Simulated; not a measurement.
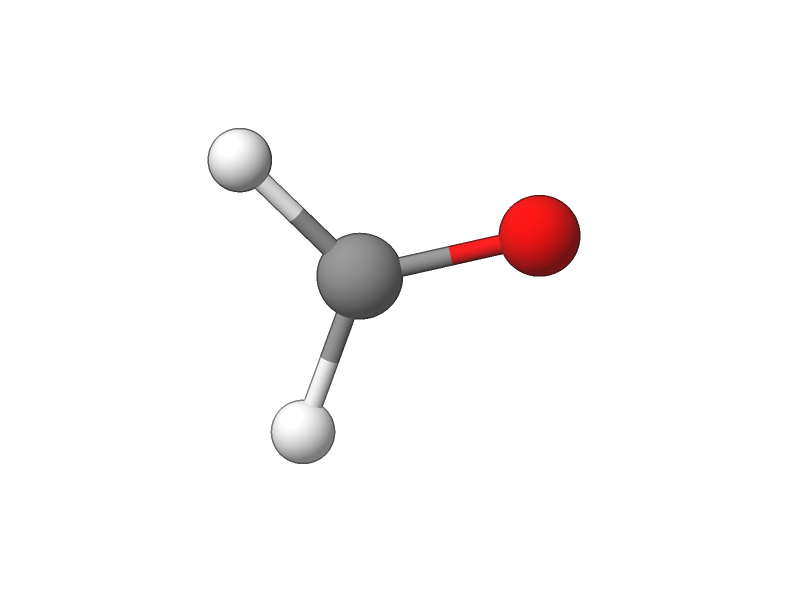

The picture shows a molecular structure as a ball-and-stick model. Colours: carbon grey, oxygen red, hydrogen white.

What is the molecular formula?

CH₂O, 4 atoms: 1 carbon, 2 hydrogen and 1 oxygen.

How many sets of symmetry-equivalent atoms are there?

3: 1 C, 1 O, 2 H.

Count the bonded pairs by element.

2 C–H, 1 C–O. Sticks follow a distance rule.

What is the point group of this geometry?

C2v.

More results for the same structure follow; atom numbers are the same in all pictures, views and colours differ. The computed structure is the end point of a PBE0-D4/def2-TZVP optimisation. No frequency run is at hand to confirm it as a minimum.

Shape

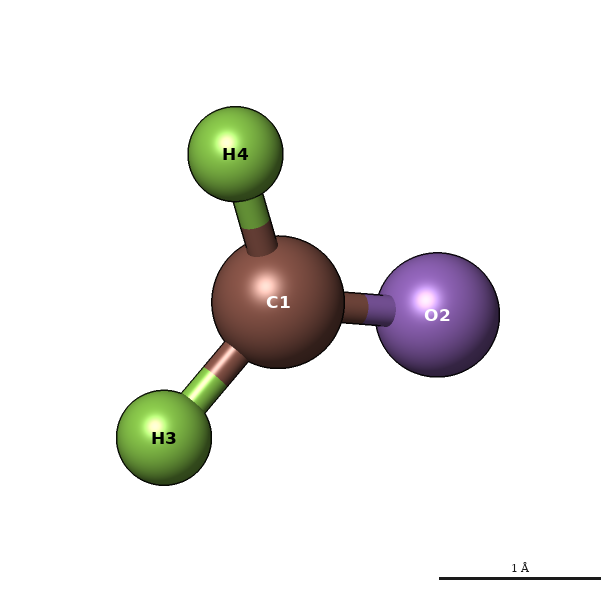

Numbered structure. No frequency run is at hand to confirm it as a minimum.

Which atoms are bonded, and how long are the bonds?

| bond | length (Å) |
| --- | --- |
| C1–O2 | 1.195 |
| C1–H3 | 1.109 |
| C1–H4 | 1.109 |

Dipole moment

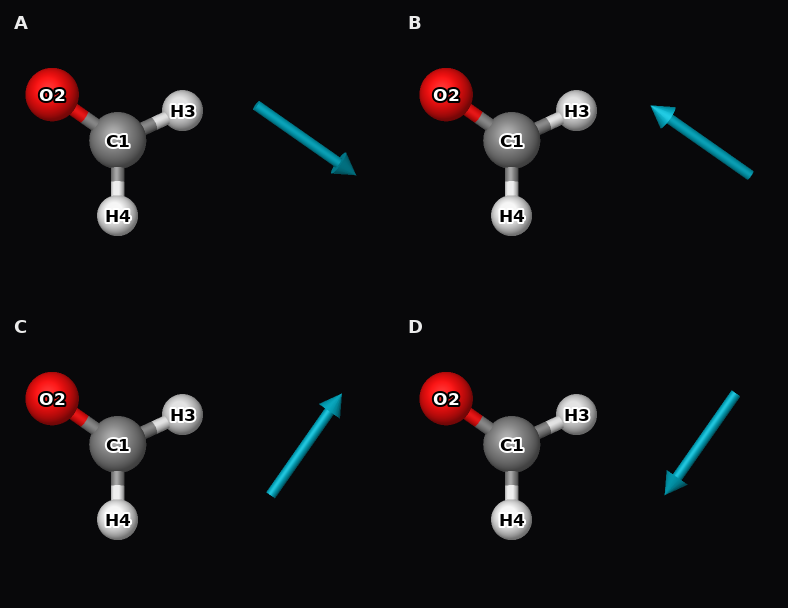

The same molecule four times, each with an arrow. No frequency run is at hand to confirm it as a minimum. Level of theory: RKS PBE0-D4/def2-TZVP.

Which arrow points along the dipole moment, from the negative to the positive end?

A. The dipole moment is 2.31 D; it points from the side of O2 to the side of H3, H4 (the outermost atoms at the two ends).

Charges

The questions are on Mulliken charges. No frequency run is at hand to confirm it as a minimum. Method: RKS PBE0-D4/def2-TZVP.

Give the Mulliken charges atom by atom.

```csv
atom,value (e)
C1,0.06
O2,−0.24
H3,0.09
H4,0.09
```

Electronic properties

No frequency run is at hand to confirm it as a minimum. Level of theory: RKS PBE0-D4/def2-TZVPPD.

What is the HOMO energy (Kohn–Sham orbital)?

−7.86 eV.

Give the HOMO–LUMO gap at this level.

6.50 eV.

Mulliken values depend strongly on the basis set and can even reverse the polarity of a bond.

Wall-clock times with 4 atoms in the input: PBE0-D4/def2-TZVPPD, 0.3 s; PBE0-D4/def2-TZVP relaxation, 1.1 s. They ran on 4 threads of Arm Neoverse V2. Launch command: `dft run in.yaml --threads 4 --pin off --events-out ev --progress --plain --max-ram 9574MiB`. This isn't a like-for-like benchmark. The hosts were shared with other jobs. The program was a development build.
